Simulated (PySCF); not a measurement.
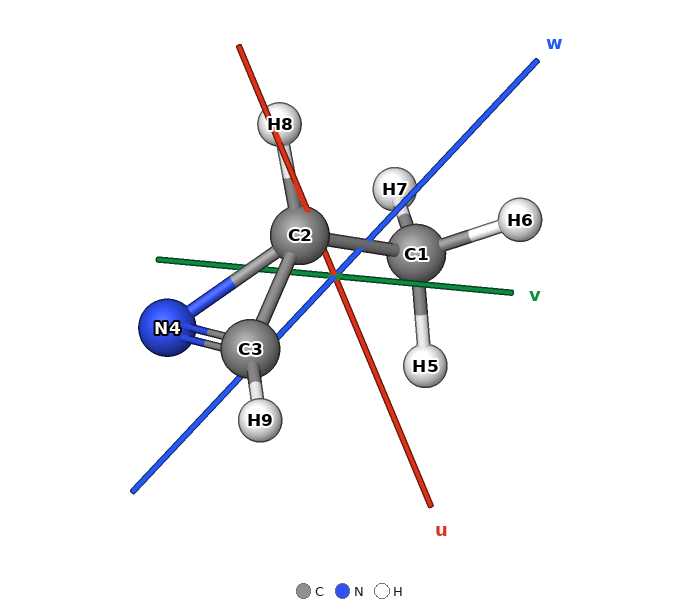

The lines u, v and w are the principal axes of the static dipole polarisability. Computed geometry: PBE0-D3(BJ)/def2-SVP optimisation. No frequency run is at hand to confirm it as a minimum. Computed with ωB97X-D/def2-SVPD (PySCF 2.14.0).

Along which axis is the molecule most polarisable, and along which least?

Answer. Most along w, least along u.

Give the three principal values.

Answer. u 35.1, v 38.6, w 48.4 bohr³; mean 40.7, anisotropy 12.0 bohr³.

Timing: the TDDFT wB97X-D/def2-SVPD run behind this (9 atoms in its input) took 24 s of wall time on one thread (processor not recorded).
